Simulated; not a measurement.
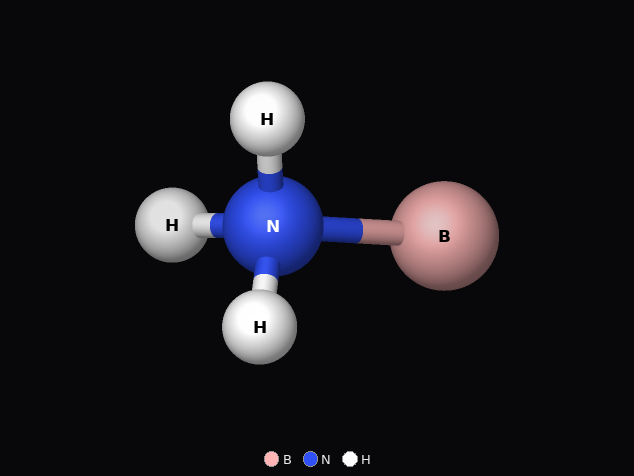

State: charge +1, singlet. The geometry was computed by an optimisation with PBE0-D4/def2-TZVP. No frequency run is at hand to confirm it as a minimum. Level of theory: RKS PBE0-D4/def2-TZVPP.

Question: What is the LUMO energy (Kohn–Sham orbital)?

Answer: −8.43 eV.

Question: What is the HOMO energy (Kohn–Sham orbital)?

Answer: −13.84 eV.

Cost: the PBE0-D4/def2-TZVPP run behind this (5 atoms in its input) took 0.55 s of wall time on 2 threads of Arm Neoverse V2. The host was shared with other jobs. The program was a development build.
